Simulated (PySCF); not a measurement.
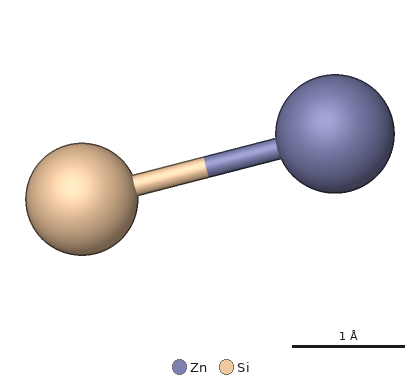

A diatomic species, drawn at its PBE0/3-21G (UKS) bond length. Charge 0, triplet. Singly occupied orbitals: π↑↑. Program: PySCF 2.14.0; non-relativistic.

Give the equilibrium distance, the harmonic wavenumber and the dissociation energy to ground-configuration atoms with CCSD(T)/3-21G (ROHF); CCSD/3-21G (ROHF); PBE/3-21G (UKS); PBE0/3-21G (UKS); TPSS/3-21G (UKS); TPSSh/3-21G (UKS); r2SCAN/3-21G (UKS); revPBE/3-21G (UKS).

The species is ZnSi.

| level | r_e (Å) | ω_e (cm⁻¹) | D_e (eV) |
| --- | --- | --- | --- |
| CCSD(T)/3-21G (ROHF) | 2.509 | 223 | 0.84 |
| CCSD/3-21G (ROHF) | 2.530 | 217 | 0.78 |
| PBE/3-21G (UKS) | 2.287 | 282 | 2.01 |
| PBE0/3-21G (UKS) | 2.357 | 252 | 1.55 |
| TPSS/3-21G (UKS) | 2.316 | 270 | 1.88 |
| TPSSh/3-21G (UKS) | 2.343 | 259 | 1.70 |
| r2SCAN/3-21G (UKS) | 2.302 | 281 | 1.89 |
| revPBE/3-21G (UKS) | 2.324 | 269 | 1.84 |
